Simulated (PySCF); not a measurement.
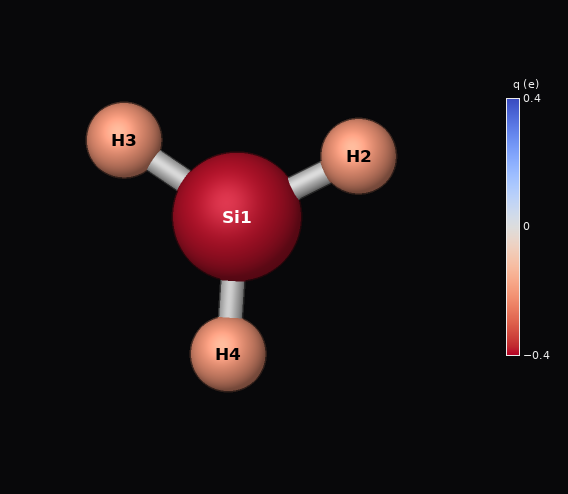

Atoms are coloured by their Mulliken charges. The species has charge −1 and is a spin singlet. Computed geometry: GFN2-xTB optimisation. No frequency run is at hand to confirm it as a minimum. Method: PBE0/pcSseg-1, gas phase (PySCF 2.14.0).

Give the Mulliken charges atom by atom.

```
atom  value (e)
 Si1      −0.39
  H2      −0.20
  H3      −0.20
  H4      −0.20
```

Mulliken values depend strongly on the basis set and can even reverse the polarity of a bond. The geometry is semi-empirical. Around Si such bond lengths and angles can be off by a tenth of an ångström or more and by several degrees, and values that hang on the shape move with them.

Timing: the PBE0/pcSseg-1 NMR shielding run behind this (4 atoms in its input) took 1.3 s (wall time) on one thread (processor not recorded).
